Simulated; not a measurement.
## Run report: BSiNH₇F, molecular dynamics (part 1 of 2)

- system: BSiNH₇F
- method: RKS B3LYP/def2-SVP

It belongs to a series of runs on one base structure; here: dynamics from the highest image of the converged band.

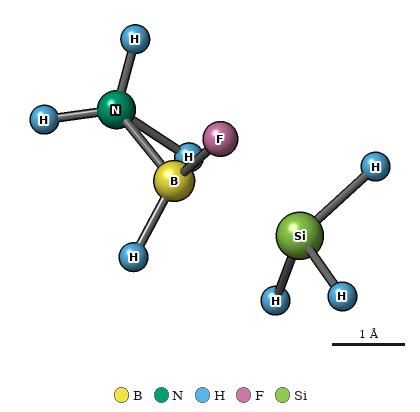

Figure 1. The starting structure (ball-and-stick view, seen at an oblique angle). Bond lengths as drawn: B–F 1.36 Å, B–H 1.21 Å, B–N 1.56 Å, H–N 1.02 to 1.32 Å and H–Si 1.49 to 1.50 Å.

The input:
```yaml
crystal:
  periodic: [false, false, false]
  atoms:
    - { symbol: B, position_ang: [0.191372, 0.260235, 0.4652] }
    - { symbol: "N", position_ang: [-0.153233, -0.390571, 1.842164] }
    - { symbol: H, position_ang: [-0.769392, -1.20038, 1.874221] }
    - { symbol: H, position_ang: [0.608653, -0.441426, 2.514957] }
    - { symbol: F, position_ang: [1.522209, 0.297028, 0.172471] }
    - { symbol: H, position_ang: [-0.603615, -0.022739, -0.40444] }
    - { symbol: Si, position_ang: [-0.363497, 2.506623, 0.692419] }
    - { symbol: H, position_ang: [-1.815334, 2.86101, 0.796156] }
    - { symbol: H, position_ang: [0.393076, 3.359895, 1.664584] }
    - { symbol: H, position_ang: [0.092892, 2.865949, -0.682778] }
    - { symbol: H, position_ang: [-0.449432, 0.877375, 1.646946] }
basis:
  gaussian: { orbitals: def2-SVP }
hamiltonian:
  xc: b3lyp
md:
  timestep: 0.5
  n_steps: 94
  ensemble: nve
  temperature: 300.0
  initial_velocities: maxwell_boltzmann
  seed: 6234
```

Run on 2 threads of Intel Xeon @ 2.90GHz (Ice Lake), 12 GiB of memory available, shared host.

Command:
```bash
dft run input.yaml --threads 2 --pin off --max-ram 3072MiB --backend cpu --events-out ev --progress --plain --runs-dir out
```

Output:
```
Engine: dft, x86_64-unknown-linux-gnu
Functional definition: B3LYP
  parameter a0 = 0.2
  parameter ax = 0.72
  parameter ac = 0.81
  exchange = (1 - a0 - ax)*slater_x + ax*b88_x + a0*exact_x
  correlation = (1 - ac)*vwn_rpa_c + ac*lyp_c
1026 factors; integrals over basis functions are off by at most 3.3e-4 eV
mean field evaluation 1: about -12864.0844 eV, gradient 5.2e1 eV
mean field evaluation 2: about -12857.5187 eV, gradient 7.5e1 eV
mean field evaluation 4: about -12869.2904 eV, gradient 2.9e0 eV
mean field evaluation 8: about -12869.3381 eV, gradient 8.9e-2 eV
mean field evaluation 16: about -12869.3381 eV, gradient 2.2e-5 eV
mean field -12869.33813813 eV, -472.9394534258 hartree, gradient 2.2e-5 eV, S^2 0.000000; 0 other end points of the search recorded, 0 dependent functions left out
the calculation of the forces begins
reference -12869.33839264 eV, -472.9394627787 hartree; 21, 21 occupied and 74, 74 virtual orbitals, 1026 factors
md step     0: t =     0.00 fs  T =   300.0 K  F+E_penalty+E_count = -12869.33813813 eV  E_kin = 0.349002 eV  conserved = -12868.98913614 eV  (25 SCF iters)
these checks for a lower state are left out or cut short: starts, cluster_reference, orbital_swaps, neighbouring_geometries, increment
1026 factors; integrals over basis functions are off by at most 3.5e-4 eV
mean field -12869.33169432 eV, -472.9392166198 hartree, gradient 2.3e-5 eV, S^2 0.000000; 0 other end points of the search recorded, 0 dependent functions left out
the calculation of the forces begins
reference -12869.33194918 eV, -472.9392259860 hartree; 21, 21 occupied and 74, 74 virtual orbitals, 1026 factors
md step     1: t =     0.50 fs  T =   294.6 K  F+E_penalty+E_count = -12869.33169432 eV  E_kin = 0.342663 eV  conserved = -12868.98903161 eV  (29 SCF iters)
[... from here on the SCF iterations and repeated set-up lines of each step are left out, up to the last step ...]
md step     2: t =     1.00 fs  T =   279.4 K  F+E_penalty+E_count = -12869.31388292 eV  E_kin = 0.325088 eV  conserved = -12868.98879496 eV  (30 SCF iters)
md step     3: t =     1.50 fs  T =   257.8 K  F+E_penalty+E_count = -12869.28838381 eV  E_kin = 0.299870 eV  conserved = -12868.98851396 eV  (29 SCF iters)
md step     4: t =     2.00 fs  T =   233.3 K  F+E_penalty+E_count = -12869.25962205 eV  E_kin = 0.271351 eV  conserved = -12868.98827148 eV  (30 SCF iters)
md step     5: t =     2.50 fs  T =   209.2 K  F+E_penalty+E_count = -12869.23145853 eV  E_kin = 0.243338 eV  conserved = -12868.98812083 eV  (30 SCF iters)
md step     6: t =     3.00 fs  T =   187.6 K  F+E_penalty+E_count = -12869.20633245 eV  E_kin = 0.218255 eV  conserved = -12868.98807753 eV  (30 SCF iters)
md step     7: t =     3.50 fs  T =   169.2 K  F+E_penalty+E_count = -12869.18499314 eV  E_kin = 0.196870 eV  conserved = -12868.98812319 eV  (29 SCF iters)
md step     8: t =     4.00 fs  T =   153.5 K  F+E_penalty+E_count = -12869.16678157 eV  E_kin = 0.178567 eV  conserved = -12868.98821502 eV  (29 SCF iters)
md step     9: t =     4.50 fs  T =   139.3 K  F+E_penalty+E_count = -12869.15032755 eV  E_kin = 0.162034 eV  conserved = -12868.98829359 eV  (30 SCF iters)
md step    10: t =     5.00 fs  T =   125.7 K  F+E_penalty+E_count = -12869.13448788 eV  E_kin = 0.146186 eV  conserved = -12868.98830140 eV  (30 SCF iters)
md step    11: t =     5.50 fs  T =   112.6 K  F+E_penalty+E_count = -12869.11923229 eV  E_kin = 0.131023 eV  conserved = -12868.98820978 eV  (29 SCF iters)
md step    12: t =     6.00 fs  T =   101.4 K  F+E_penalty+E_count = -12869.10605125 eV  E_kin = 0.118004 eV  conserved = -12868.98804751 eV  (29 SCF iters)
md step    13: t =     6.50 fs  T =    94.2 K  F+E_penalty+E_count = -12869.09746751 eV  E_kin = 0.109563 eV  conserved = -12868.98790489 eV  (29 SCF iters)
md step    14: t =     7.00 fs  T =    92.6 K  F+E_penalty+E_count = -12869.09564064 eV  E_kin = 0.107752 eV  conserved = -12868.98788840 eV  (24 SCF iters)
md step    15: t =     7.50 fs  T =    96.9 K  F+E_penalty+E_count = -12869.10077970 eV  E_kin = 0.112738 eV  conserved = -12868.98804205 eV  (30 SCF iters)
md step    16: t =     8.00 fs  T =   105.0 K  F+E_penalty+E_count = -12869.11050228 eV  E_kin = 0.122198 eV  conserved = -12868.98830454 eV  (29 SCF iters)
md step    17: t =     8.50 fs  T =   113.6 K  F+E_penalty+E_count = -12869.12075770 eV  E_kin = 0.132211 eV  conserved = -12868.98854624 eV  (26 SCF iters)
md step    18: t =     9.00 fs  T =   119.6 K  F+E_penalty+E_count = -12869.12778375 eV  E_kin = 0.139130 eV  conserved = -12868.98865405 eV  (28 SCF iters)
md step    19: t =     9.50 fs  T =   121.4 K  F+E_penalty+E_count = -12869.12984665 eV  E_kin = 0.141255 eV  conserved = -12868.98859159 eV  (29 SCF iters)
md step    20: t =    10.00 fs  T =   119.8 K  F+E_penalty+E_count = -12869.12781883 eV  E_kin = 0.139412 eV  conserved = -12868.98840675 eV  (30 SCF iters)
md step    21: t =    10.50 fs  T =   117.2 K  F+E_penalty+E_count = -12869.12448899 eV  E_kin = 0.136299 eV  conserved = -12868.98818983 eV  (29 SCF iters)
md step    22: t =    11.00 fs  T =   116.2 K  F+E_penalty+E_count = -12869.12318557 eV  E_kin = 0.135159 eV  conserved = -12868.98802704 eV  (30 SCF iters)
md step    23: t =    11.50 fs  T =   119.0 K  F+E_penalty+E_count = -12869.12643065 eV  E_kin = 0.138461 eV  conserved = -12868.98796975 eV  (30 SCF iters)
md step    24: t =    12.00 fs  T =   126.4 K  F+E_penalty+E_count = -12869.13511317 eV  E_kin = 0.147086 eV  conserved = -12868.98802684 eV  (30 SCF iters)
md step    25: t =    12.50 fs  T =   137.7 K  F+E_penalty+E_count = -12869.14832703 eV  E_kin = 0.160155 eV  conserved = -12868.98817221 eV  (30 SCF iters)
md step    26: t =    13.00 fs  T =   150.8 K  F+E_penalty+E_count = -12869.16377531 eV  E_kin = 0.175418 eV  conserved = -12868.98835712 eV  (30 SCF iters)
md step    27: t =    13.50 fs  T =   163.4 K  F+E_penalty+E_count = -12869.17855498 eV  E_kin = 0.190035 eV  conserved = -12868.98851996 eV  (30 SCF iters)
md step    28: t =    14.00 fs  T =   173.2 K  F+E_penalty+E_count = -12869.19014194 eV  E_kin = 0.201544 eV  conserved = -12868.98859814 eV  (30 SCF iters)
md step    29: t =    14.50 fs  T =   179.5 K  F+E_penalty+E_count = -12869.19736047 eV  E_kin = 0.208809 eV  conserved = -12868.98855109 eV  (30 SCF iters)
md step    30: t =    15.00 fs  T =   182.8 K  F+E_penalty+E_count = -12869.20099026 eV  E_kin = 0.212605 eV  conserved = -12868.98838526 eV  (28 SCF iters)
md step    31: t =    15.50 fs  T =   185.2 K  F+E_penalty+E_count = -12869.20361185 eV  E_kin = 0.215441 eV  conserved = -12868.98817090 eV  (29 SCF iters)
md step    32: t =    16.00 fs  T =   189.5 K  F+E_penalty+E_count = -12869.20850948 eV  E_kin = 0.220496 eV  conserved = -12868.98801382 eV  (29 SCF iters)
md step    33: t =    16.50 fs  T =   197.8 K  F+E_penalty+E_count = -12869.21807863 eV  E_kin = 0.230090 eV  conserved = -12868.98798843 eV  (29 SCF iters)
md step    34: t =    17.00 fs  T =   210.3 K  F+E_penalty+E_count = -12869.23273959 eV  E_kin = 0.244662 eV  conserved = -12868.98807792 eV  (30 SCF iters)
md step    35: t =    17.50 fs  T =   226.1 K  F+E_penalty+E_count = -12869.25120586 eV  E_kin = 0.263023 eV  conserved = -12868.98818316 eV  (26 SCF iters)
md step    36: t =    18.00 fs  T =   243.9 K  F+E_penalty+E_count = -12869.27198568 eV  E_kin = 0.283793 eV  conserved = -12868.98819242 eV  (30 SCF iters)
md step    37: t =    18.50 fs  T =   263.9 K  F+E_penalty+E_count = -12869.29507550 eV  E_kin = 0.307019 eV  conserved = -12868.98805655 eV  (30 SCF iters)
md step    38: t =    19.00 fs  T =   287.9 K  F+E_penalty+E_count = -12869.32272519 eV  E_kin = 0.334909 eV  conserved = -12868.98781616 eV  (30 SCF iters)
md step    39: t =    19.50 fs  T =   319.2 K  F+E_penalty+E_count = -12869.35885876 eV  E_kin = 0.371284 eV  conserved = -12868.98757428 eV  (29 SCF iters)
md step    40: t =    20.00 fs  T =   361.1 K  F+E_penalty+E_count = -12869.40752645 eV  E_kin = 0.420076 eV  conserved = -12868.98745032 eV  (29 SCF iters)
md step    41: t =    20.50 fs  T =   415.7 K  F+E_penalty+E_count = -12869.47109747 eV  E_kin = 0.483556 eV  conserved = -12868.98754180 eV  (29 SCF iters)
md step    42: t =    21.00 fs  T =   482.1 K  F+E_penalty+E_count = -12869.54878285 eV  E_kin = 0.560871 eV  conserved = -12868.98791184 eV  (29 SCF iters)
md step    43: t =    21.50 fs  T =   556.3 K  F+E_penalty+E_count = -12869.63573183 eV  E_kin = 0.647144 eV  conserved = -12868.98858826 eV  (29 SCF iters)
md step    44: t =    22.00 fs  T =   630.2 K  F+E_penalty+E_count = -12869.72274649 eV  E_kin = 0.733194 eV  conserved = -12868.98955212 eV  (28 SCF iters)
md step    45: t =    22.50 fs  T =   692.9 K  F+E_penalty+E_count = -12869.79679120 eV  E_kin = 0.806093 eV  conserved = -12868.99069776 eV  (29 SCF iters)
md step    46: t =    23.00 fs  T =   731.6 K  F+E_penalty+E_count = -12869.84285799 eV  E_kin = 0.851085 eV  conserved = -12868.99177325 eV  (29 SCF iters)
md step    47: t =    23.50 fs  T =   735.5 K  F+E_penalty+E_count = -12869.84798503 eV  E_kin = 0.855636 eV  conserved = -12868.99234876 eV  (29 SCF iters)
md step    48: t =    24.00 fs  T =   701.2 K  F+E_penalty+E_count = -12869.80766415 eV  E_kin = 0.815741 eV  conserved = -12868.99192349 eV  (29 SCF iters)
md step    49: t =    24.50 fs  T =   638.3 K  F+E_penalty+E_count = -12869.73282067 eV  E_kin = 0.742573 eV  conserved = -12868.99024756 eV  (29 SCF iters)
md step    50: t =    25.00 fs  T =   571.5 K  F+E_penalty+E_count = -12869.65255000 eV  E_kin = 0.664798 eV  conserved = -12868.98775248 eV  (28 SCF iters)
md step    51: t =    25.50 fs  T =   533.9 K  F+E_penalty+E_count = -12869.60670113 eV  E_kin = 0.621049 eV  conserved = -12868.98565198 eV  (29 SCF iters)
md step    52: t =    26.00 fs  T =   552.1 K  F+E_penalty+E_count = -12869.62760403 eV  E_kin = 0.642338 eV  conserved = -12868.98526651 eV  (29 SCF iters)
md step    53: t =    26.50 fs  T =   631.0 K  F+E_penalty+E_count = -12869.72101790 eV  E_kin = 0.734081 eV  conserved = -12868.98693653 eV  (25 SCF iters)
md step    54: t =    27.00 fs  T =   749.4 K  F+E_penalty+E_count = -12869.86143629 eV  E_kin = 0.871755 eV  conserved = -12868.98968150 eV  (30 SCF iters)
md step    55: t =    27.50 fs  T =   871.9 K  F+E_penalty+E_count = -12870.00631765 eV  E_kin = 1.014269 eV  conserved = -12868.99204820 eV  (30 SCF iters)
md step    56: t =    28.00 fs  T =   966.5 K  F+E_penalty+E_count = -12870.11755642 eV  E_kin = 1.124401 eV  conserved = -12868.99315584 eV  (30 SCF iters)
md step    57: t =    28.50 fs  T =  1016.3 K  F+E_penalty+E_count = -12870.17531083 eV  E_kin = 1.182332 eV  conserved = -12868.99297871 eV  (29 SCF iters)
md step    58: t =    29.00 fs  T =  1020.7 K  F+E_penalty+E_count = -12870.17942627 eV  E_kin = 1.187448 eV  conserved = -12868.99197862 eV  (29 SCF iters)
md step    59: t =    29.50 fs  T =   990.7 K  F+E_penalty+E_count = -12870.14314916 eV  E_kin = 1.152481 eV  conserved = -12868.99066846 eV  (29 SCF iters)
md step    60: t =    30.00 fs  T =   942.2 K  F+E_penalty+E_count = -12870.08545667 eV  E_kin = 1.096050 eV  conserved = -12868.98940680 eV  (29 SCF iters)
md step    61: t =    30.50 fs  T =   891.4 K  F+E_penalty+E_count = -12870.02533402 eV  E_kin = 1.036947 eV  conserved = -12868.98838716 eV  (29 SCF iters)
md step    62: t =    31.00 fs  T =   851.7 K  F+E_penalty+E_count = -12869.97846542 eV  E_kin = 0.990772 eV  conserved = -12868.98769337 eV  (30 SCF iters)
md step    63: t =    31.50 fs  T =   832.4 K  F+E_penalty+E_count = -12869.95569208 eV  E_kin = 0.968355 eV  conserved = -12868.98733706 eV  (30 SCF iters)
md step    64: t =    32.00 fs  T =   838.4 K  F+E_penalty+E_count = -12869.96267377 eV  E_kin = 0.975399 eV  conserved = -12868.98727479 eV  (29 SCF iters)
md step    65: t =    32.50 fs  T =   870.8 K  F+E_penalty+E_count = -12870.00043245 eV  E_kin = 1.012999 eV  conserved = -12868.98743387 eV  (29 SCF iters)
md step    66: t =    33.00 fs  T =   927.2 K  F+E_penalty+E_count = -12870.06639647 eV  E_kin = 1.078651 eV  conserved = -12868.98774544 eV  (29 SCF iters)
md step    67: t =    33.50 fs  T =  1003.3 K  F+E_penalty+E_count = -12870.15539559 eV  E_kin = 1.167207 eV  conserved = -12868.98818828 eV  (29 SCF iters)
md step    68: t =    34.00 fs  T =  1092.7 K  F+E_penalty+E_count = -12870.26003154 eV  E_kin = 1.271238 eV  conserved = -12868.98879377 eV  (29 SCF iters)
md step    69: t =    34.50 fs  T =  1186.9 K  F+E_penalty+E_count = -12870.37035392 eV  E_kin = 1.380757 eV  conserved = -12868.98959658 eV  (29 SCF iters)
md step    70: t =    35.00 fs  T =  1274.8 K  F+E_penalty+E_count = -12870.47358401 eV  E_kin = 1.483044 eV  conserved = -12868.99054042 eV  (30 SCF iters)
md step    71: t =    35.50 fs  T =  1344.3 K  F+E_penalty+E_count = -12870.55523133 eV  E_kin = 1.563824 eV  conserved = -12868.99140744 eV  (26 SCF iters)
md step    72: t =    36.00 fs  T =  1384.6 K  F+E_penalty+E_count = -12870.60258250 eV  E_kin = 1.610746 eV  conserved = -12868.99183677 eV  (30 SCF iters)
md step    73: t =    36.50 fs  T =  1391.4 K  F+E_penalty+E_count = -12870.61012433 eV  E_kin = 1.618646 eV  conserved = -12868.99147859 eV  (29 SCF iters)
md step    74: t =    37.00 fs  T =  1370.5 K  F+E_penalty+E_count = -12870.58455071 eV  E_kin = 1.594316 eV  conserved = -12868.99023479 eV  (29 SCF iters)
md step    75: t =    37.50 fs  T =  1338.7 K  F+E_penalty+E_count = -12870.54578939 eV  E_kin = 1.557328 eV  conserved = -12868.98846147 eV  (29 SCF iters)
md step    76: t =    38.00 fs  T =  1318.9 K  F+E_penalty+E_count = -12870.52128196 eV  E_kin = 1.534359 eV  conserved = -12868.98692304 eV  (29 SCF iters)
md step    77: t =    38.50 fs  T =  1330.8 K  F+E_penalty+E_count = -12870.53450304 eV  E_kin = 1.548125 eV  conserved = -12868.98637827 eV  (29 SCF iters)
md step    78: t =    39.00 fs  T =  1381.1 K  F+E_penalty+E_count = -12870.59377481 eV  E_kin = 1.606713 eV  conserved = -12868.98706146 eV  (30 SCF iters)
md step    79: t =    39.50 fs  T =  1461.5 K  F+E_penalty+E_count = -12870.68876942 eV  E_kin = 1.700244 eV  conserved = -12868.98852507 eV  (31 SCF iters)
md step    80: t =    40.00 fs  T =  1553.2 K  F+E_penalty+E_count = -12870.79686864 eV  E_kin = 1.806855 eV  conserved = -12868.99001400 eV  (31 SCF iters)
md step    81: t =    40.50 fs  T =  1636.0 K  F+E_penalty+E_count = -12870.89424797 eV  E_kin = 1.903282 eV  conserved = -12868.99096585 eV  (30 SCF iters)
md step    82: t =    41.00 fs  T =  1696.3 K  F+E_penalty+E_count = -12870.96455072 eV  E_kin = 1.973332 eV  conserved = -12868.99121876 eV  (29 SCF iters)
md step    83: t =    41.50 fs  T =  1728.6 K  F+E_penalty+E_count = -12871.00185690 eV  E_kin = 2.010949 eV  conserved = -12868.99090835 eV  (30 SCF iters)
md step    84: t =    42.00 fs  T =  1735.4 K  F+E_penalty+E_count = -12871.00910947 eV  E_kin = 2.018833 eV  conserved = -12868.99027683 eV  (30 SCF iters)
md step    85: t =    42.50 fs  T =  1723.6 K  F+E_penalty+E_count = -12870.99467909 eV  E_kin = 2.005133 eV  conserved = -12868.98954585 eV  (30 SCF iters)
md step    86: t =    43.00 fs  T =  1702.0 K  F+E_penalty+E_count = -12870.96895097 eV  E_kin = 1.980062 eV  conserved = -12868.98888912 eV  (30 SCF iters)
md step    87: t =    43.50 fs  T =  1678.9 K  F+E_penalty+E_count = -12870.94156121 eV  E_kin = 1.953137 eV  conserved = -12868.98842375 eV  (30 SCF iters)
md step    88: t =    44.00 fs  T =  1660.1 K  F+E_penalty+E_count = -12870.91948272 eV  E_kin = 1.931287 eV  conserved = -12868.98819527 eV  (29 SCF iters)
md step    89: t =    44.50 fs  T =  1648.8 K  F+E_penalty+E_count = -12870.90624594 eV  E_kin = 1.918085 eV  conserved = -12868.98816090 eV  (24 SCF iters)
md step    90: t =    45.00 fs  T =  1645.5 K  F+E_penalty+E_count = -12870.90251703 eV  E_kin = 1.914305 eV  conserved = -12868.98821198 eV  (30 SCF iters)
md step    91: t =    45.50 fs  T =  1649.9 K  F+E_penalty+E_count = -12870.90768131 eV  E_kin = 1.919444 eV  conserved = -12868.98823761 eV  (30 SCF iters)
md step    92: t =    46.00 fs  T =  1661.8 K  F+E_penalty+E_count = -12870.92147815 eV  E_kin = 1.933287 eV  conserved = -12868.98819085 eV  (30 SCF iters)
md step    93: t =    46.50 fs  T =  1681.9 K  F+E_penalty+E_count = -12870.94471373 eV  E_kin = 1.956608 eV  conserved = -12868.98810603 eV  (30 SCF iters)
these checks for a lower state are left out or cut short: starts, cluster_reference, orbital_swaps, neighbouring_geometries, increment
1026 factors; integrals over basis functions are off by at most 6.6e-4 eV
mean field -12870.97874354 eV, -472.9997445622 hartree, gradient 6.1e-6 eV, S^2 0.000000; 0 other end points of the search recorded, 0 dependent functions left out
the calculation of the forces begins
reference -12870.97901627 eV, -472.9997545848 hartree; 21, 21 occupied and 74, 74 virtual orbitals, 1026 factors
1026 factors; integrals over basis functions are off by at most 6.6e-4 eV
mean field evaluation 768: about -12870.9787 eV, gradient 3.8e-4 eV
mean field -12870.97874354 eV, -472.9997445622 hartree, gradient 6.1e-6 eV, S^2 0.000000; 1 other end points of the search recorded, 0 dependent functions left out
the calculation of the forces begins
reference -12870.97901627 eV, -472.9997545848 hartree; 21, 21 occupied and 74, 74 virtual orbitals, 1026 factors
md step    94: t =    47.00 fs  T =  1711.2 K  F+E_penalty+E_count = -12870.97874354 eV  E_kin = 1.990671 eV  conserved = -12868.98807226 eV  (25 SCF iters)
```

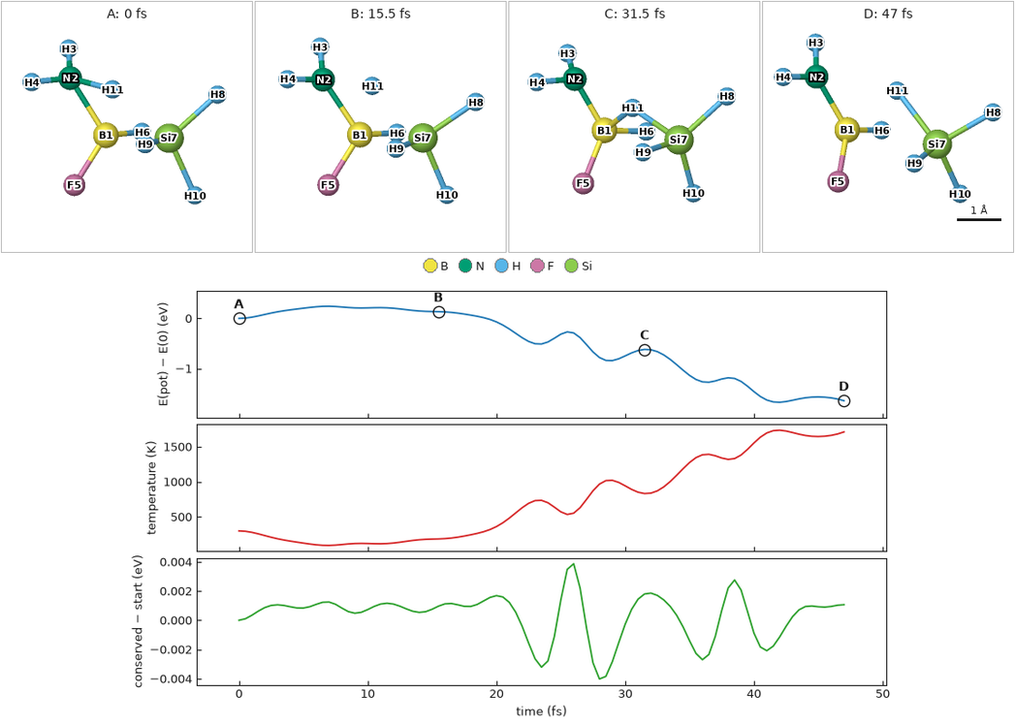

Figure 2. Frames of the molecular dynamics (ball-and-stick, seen at a tilt) above the curves, on which the letters mark them. The trajectory kept here has 95 frames over 47 fs. The temperature starts at 300 K, ranges from 93 to 1735 K and averages 1211 K over the second half. The potential energy ends 1.641 eV below its first value. The conserved quantity stays within 0.0079 eV. After an unweighted best fit of the last frame on the first, the root-mean-square displacement is 0.49 Å.

The B3LYP/def2-SVP dynamics run behind this (11 atoms in its input) took 3.8 min of wall time on 2 threads of Intel Xeon Platinum 8375C (Ice Lake). The machine was shared, so the time is rough. The program was a development build.
